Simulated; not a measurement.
## Run report: Na2Ru, single-point calculation

System: Na2Ru (P4/nmm, 6 atoms in the cell).
Method: DFT, PBE, plane waves, PAW, no spin polarisation.

The structure was made by swapping elements on the sites of another compound; it need not be a known phase. Figures and captions count atoms from 1; the log counts them from 0 in places.

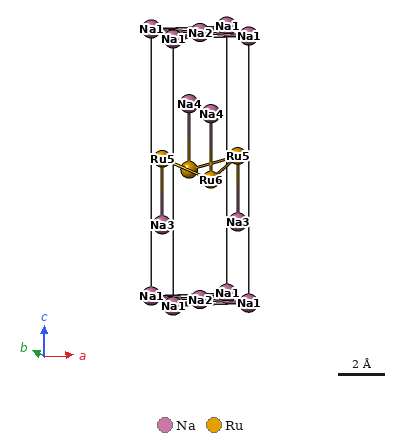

The structure (ball-and-stick view of the cell of the calculation, seen slightly off an axis; atoms are numbered from 1 in the order of the input).

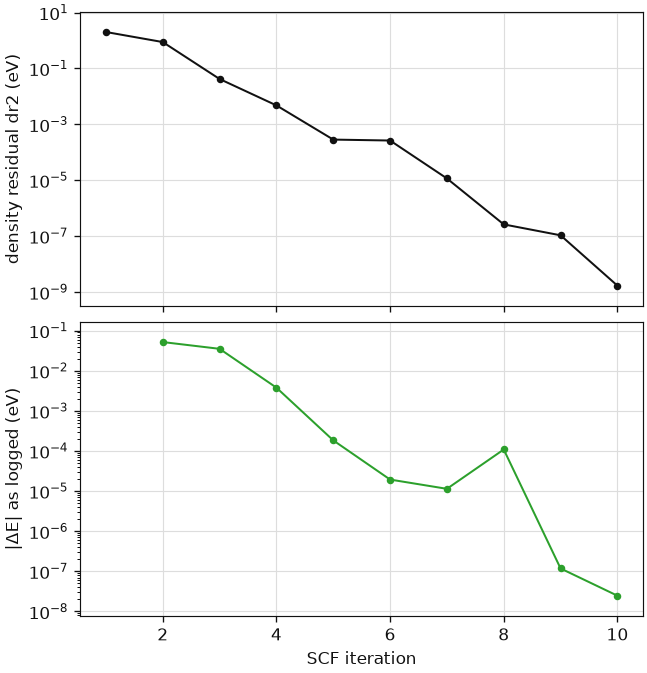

Convergence of the self-consistent field: density residual dr2 and size of the energy change against the SCF iteration. The residual falls at every step.

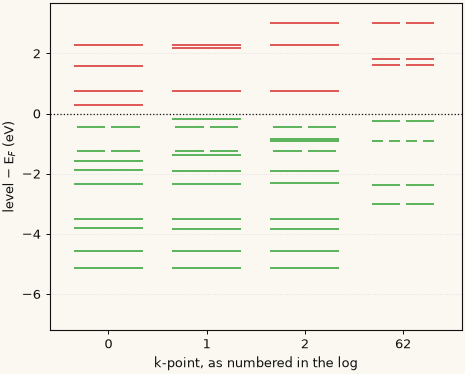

Kohn–Sham levels near the Fermi level (dotted) at the few k-points that the log prints; levels within 0.02 eV of each other stand side by side. The system is metallic on the full mesh.

The input and output of the run follow.

**Input**
```yaml
crystal:
  lattice:
    - [3.4838072181, 0.0, 0.0]
    - [0.0, 3.4838072181, 0.0]
    - [0.0, 0.0, 11.9328237563]
  atoms:
    - { symbol: Na, position: [0.0, 0.0, 0.0] }
    - { symbol: Na, position: [0.5, 0.5, 0.0] }
    - { symbol: Na, position: [0.0, 0.5, 0.2853398629] }
    - { symbol: Na, position: [0.5, 0.0, 0.7146601371] }
    - { symbol: Ru, position: [0.0, 0.5, 0.5323994267] }
    - { symbol: Ru, position: [0.5, 0.0, 0.4676005733] }
basis:
  ecutwfc: 420
kpoints:
  mp_grid: { grid: [10, 10, 4] }
hamiltonian:
  xc: pbe
scf:
  occupations: { method: gaussian, width: 0.1 }
  mixing: { algorithm: anderson, beta: 0.3 }
output:
  forces: true
  eigenvalues: true
  stress: true
```

Command:
```bash
dft run input.yaml --threads 1 --pin off --max-ram 2560MiB --backend cpu --events-out ev --progress --plain --runs-dir out
```

**The program's output**
```
Engine: dft, x86_64-unknown-linux-gnu
Pseudopotentials: kind: paw
Pseudopotential: Na, paw, valence charge 9, recommended cutoff 420 eV (normal), Na.paw
Pseudopotential: Ru, paw, valence charge 16, recommended cutoff 420 eV (normal), Ru.paw
Functional definition: PBE
  parameter kappa = 0.804
  parameter beta = 0.06672455060314922
  exchange = pbe_x(kappa = kappa, mu = beta*pi^2/3)
  correlation = pbe_c(beta = beta)
Crystal: 6 atoms, lattice volume = 144.828 Å³
Basis set: ecut = 420 eV, 2803 PW (Γ), exchange–correlation on 48×48×160 points (8 copies of the dense FFT grid, shifted against one another)
Bands: 41, of which v1, the nominal top of the filled ones, is band 34 counted from 1 (33 counted from 0)
Symmetry: 16 space group operations
Space group: P4/nmm (ITA 129), of the structure as read, at distance tolerance 5.3e-5 Å
k-points: 63 of 400
Non-local potential: Na, projectors of the file, l = 0: 3, l = 1: 2, l = 2: 1
Non-local potential: Ru, projectors of the file, l = 0: 3, l = 1: 2, l = 2: 2, l = 3: 1
PAW form: soft (Blöchl's): semilocal exchange-correlation on the pseudo side does not see the compensation charge
PAW one-centre angular grid: Na, 110 points (default); XC on 64 Gauss nodes
PAW one-centre angular grid: Ru, 590 points (default); XC on 64 Gauss nodes
Initial density: superposition of atomic densities (neutral atoms: chi_scale 0, normalization atom), corrected by the library's trained network
Initial wavefunctions: pseudopotential atomic-orbital guess
Functional: x = pbe(κ = 0.804, μ = 0.2195149727645171), c = pbe(β = 0.06672455060314922)
SCF iter   1: F=—  HF=-17698.500765 eV  |F-HF|=—  |Δ(HF+E_count)|=         —  Δρ=1.54e-2  dr2=2.02e0  ethr=1.77e-3  ⟨swp⟩=5.9  Hψ=8870  notcnv=0
preconditioner: auto → LDOS  [metal: Δε(μ)=0.006 eV  Ē_g=3.746 eV  σ=0.100 eV  W_gap=0.03  n_scr=36 (ndim 8)  ℏωp=13.8 eV  f_vac=0.023  D(μ)=4.94/eV (n_scr^D=36)  β=0.3 kept]
SCF iter   2: F=—  HF=-17698.448905 eV  |F-HF|=—  |Δ(HF+E_count)|=   5.19e-2  Δρ=9.15e-3  dr2=8.82e-1  ethr=1.77e-3  ⟨swp⟩=1.0  Hψ=3087  notcnv=0  κ⁻¹=1.0e0(r=1)
SCF iter   3: F=—  HF=-17698.413729 eV  |F-HF|=—  |Δ(HF+E_count)|=   3.52e-2  Δρ=2.94e-3  dr2=4.20e-2  ethr=1.30e-3  ⟨swp⟩=1.3  Hψ=2518  notcnv=0  defer=1  κ⁻¹=2.7e-4(r=2)
SCF iter   4: F=—  HF=-17698.409942 eV  |F-HF|=—  |Δ(HF+E_count)|=   3.79e-3  Δρ=1.33e-3  dr2=4.77e-3  ethr=6.18e-5  ⟨swp⟩=1.1  Hψ=2923  notcnv=0  defer=29  κ⁻¹=8.1e-6(r=3)
SCF iter   5: F=—  HF=-17698.409759 eV  |F-HF|=—  |Δ(HF+E_count)|=   1.84e-4  Δρ=3.63e-4  dr2=2.85e-4  ethr=7.01e-6  ⟨swp⟩=1.0  Hψ=2551  notcnv=0  defer=33  κ⁻¹=5.4e-6(r=4)
SCF iter   6: F=—  HF=-17698.409778 eV  |F-HF|=—  |Δ(HF+E_count)|=   1.94e-5  Δρ=1.40e-4  dr2=2.64e-4  ethr=4.19e-7  ⟨swp⟩=1.9  Hψ=2717  notcnv=0  defer=33  κ⁻¹=2.6e-7(r=5)
SCF iter   7: F=—  HF=-17698.409767 eV  |F-HF|=—  |Δ(HF+E_count)|=   1.14e-5  Δρ=4.84e-5  dr2=1.16e-5  ethr=3.88e-7  ⟨swp⟩=1.5  Hψ=2561  notcnv=0  defer=33  κ⁻¹=5.0e-8(r=6)
SCF iter   8: F=—  HF=-17698.409876 eV  |F-HF|=—  |Δ(HF+E_count)|=   1.09e-4  Δρ=1.24e-5  dr2=2.63e-7  ethr=1.70e-8  ⟨swp⟩=2.0  Hψ=3297  notcnv=0  defer=60  κ⁻¹=1.8e-9(r=7)
SCF iter   9: F=—  HF=-17698.409876 eV  |F-HF|=—  |Δ(HF+E_count)|=   1.18e-7  Δρ=5.35e-6  dr2=1.07e-7  ethr=1.47e-10  ⟨swp⟩=9.0  Hψ=10490  notcnv=0  κ⁻¹=3.6e-9(r=7)
SCF iter  10: F=-17698.409876 eV  HF=-17698.409876 eV  |F-HF|=1.14e-9  |Δ(HF+E_count)|=   2.47e-8  Δρ=1.32e-6  dr2=1.69e-9  ethr=1.47e-10  ⟨swp⟩=3.3  Hψ=7328  notcnv=0
SCF 1 converged in 10 iterations: F = -17698.409876 eV  dr2 = 1.69e-9
  greatest PAW one-centre occupation: 0.999 electrons in one spin orbital (limit 2), on the Na atom at site 1 (counted from 0), in its partial waves of l = 0
SCF converged after 10 iterations
Stability not checked: this state was not tested for a lower state beside it, because the mixer in use, unlike msr1, does not test its closes by its own steps (another_mixer; see scf.mixing.algorithm and scf.lower_state_search)
Free energy (F): -17698.409876 eV
Harris-Foulkes:  -17698.409876 eV  (|F-HF|=1.14e-9)
Internal energy: -17698.387455 eV  (E = F + TS)
E sigma→0 (E₀):  -17698.398665 eV
Entropy (-TS):   -0.022422 eV (-3.737 meV/atom)
Fermi energy:    6.345179 eV
--- Per-component energies (eV) ---
  E_band       = -1428.138391
  E_kinetic    = 1508.321954
  E_local      = -12763.596989  (includes V_loc(G=0)·N_el)
  E_nonlocal   = 1153.067298
  E_hartree    = 4975.531357
  E_xc         = -531.976726
  E_vxc        = -671.901598  (∫ρ·V_xc dr)
  E_paw        = -7975.739887  (= ΣΔE_a)
  E_vpaw       = -605.089356  (= ΣTr[D̂ρ^β])
  E_aug_tail   = -0.000501  (compensation charges beyond the density's cutoff)
  E_ewald      = -4063.993960
  E_smearing   = -0.022422  (= −TS)
  E_closure    = 0.000000  (closes the sum)
  Σ components = -17698.409876   (vs F -17698.409876, Δ=0.00e0)
--- Forces (eV/Å), atoms counted from 1 ---
  atom   1  Na     0.00000000     0.00000000     0.00000000
  atom   2  Na     0.00000000     0.00000000    -0.00000000
  atom   3  Na     0.00000000     0.00000000    -0.00013162
  atom   4  Na     0.00000000     0.00000000     0.00013162
  atom   5  Ru     0.00000000     0.00000000     0.00017071
  atom   6  Ru     0.00000000     0.00000000    -0.00017071
  max |Σ_I F_I| component: 1.36e-18 eV/Å
--- Stress (GPa, compression-positive) ---
        0.002184       0.000000       0.000000
        0.000000       0.002184       0.000000
        0.000000       0.000000      -0.005493
  P = ⅓ Tr σ = -0.0004 GPa (-0.004 kbar)
--- Band table (eV; the first three rows and the last of 63) ---
  k-point 0: bands = ["-66.0703", "-65.8851", "-47.6767", "-47.4860", "-45.7374", "-45.7374", "-36.4126", "-36.4126", "-35.7978", "-35.7978", "-35.6873", "-35.6739", "-19.8493", "-19.8493", "-19.5074", "-19.3125", "-19.2652", "-19.2652", "-17.6556", "-17.6543", "-17.6467", "-17.6467", "-17.6466", "-17.6466", "1.2050", "1.7679", "2.5552", "2.8557", "3.9967", "4.4661", "4.7738", "5.0940", "5.0940", "5.8965", "5.8965", "6.6450", "7.0993", "7.9117", "8.6224", "11.6101", "12.3496"]
  k-point 1: bands = ["-66.0703", "-65.8851", "-47.6767", "-47.4860", "-45.7374", "-45.7374", "-36.4126", "-36.4126", "-35.7978", "-35.7978", "-35.6873", "-35.6739", "-19.8493", "-19.8493", "-19.5074", "-19.3125", "-19.2652", "-19.2652", "-17.6555", "-17.6543", "-17.6467", "-17.6467", "-17.6466", "-17.6466", "1.2102", "1.7679", "2.5256", "2.8557", "4.0184", "4.4429", "4.9672", "5.0940", "5.0940", "5.8965", "5.8965", "6.1525", "7.0993", "8.5333", "8.6224", "11.1196", "11.6407"]
  k-point 2: bands = ["-66.0703", "-65.8851", "-47.6767", "-47.4860", "-45.7374", "-45.7374", "-36.4126", "-36.4126", "-35.7978", "-35.7978", "-35.6873", "-35.6739", "-19.8493", "-19.8493", "-19.5074", "-19.3125", "-19.2652", "-19.2652", "-17.6555", "-17.6544", "-17.6467", "-17.6467", "-17.6466", "-17.6466", "1.2154", "1.7679", "2.4973", "2.8557", "4.0369", "4.4285", "5.0940", "5.0940", "5.4362", "5.4995", "5.8965", "5.8965", "7.0993", "8.6224", "9.3429", "10.1527", "11.6314"]
  k-point 62: bands = ["-65.9747", "-65.9747", "-47.5780", "-47.5780", "-45.7340", "-45.7340", "-36.5263", "-36.5263", "-35.7424", "-35.7424", "-35.6758", "-35.6758", "-19.9883", "-19.9883", "-19.4014", "-19.4014", "-19.2006", "-19.2006", "-17.6810", "-17.6810", "-17.6808", "-17.6808", "-17.6464", "-17.6464", "3.3314", "3.3314", "3.9838", "3.9838", "5.4282", "5.4282", "5.4447", "5.4447", "6.1082", "6.1082", "7.9502", "7.9502", "8.1715", "8.1715", "9.3565", "9.3565", "10.0646"]
```

**Results in brief**

```csv
quantity,value
outcome,converged
space group (tolerance 0.01 Å),P4/nmm (129)
electrons treated,68
free energy,−17698.4099 eV
Fermi energy,6.345 eV
gap on the k-point mesh,none (metallic)
pressure,0.00 GPa
largest force (length of the vector),under 0.001 eV/Å
hardware,"1 thread of Intel Xeon (Granite Rapids), 176 GiB of memory available, shared host"
wall time,15 s
peak memory,0.55 GiB
```

**Notes**

Settings chosen away from the usual ones: scf.mixing.algorithm set to anderson; scf.mixing.beta set to 0.3.
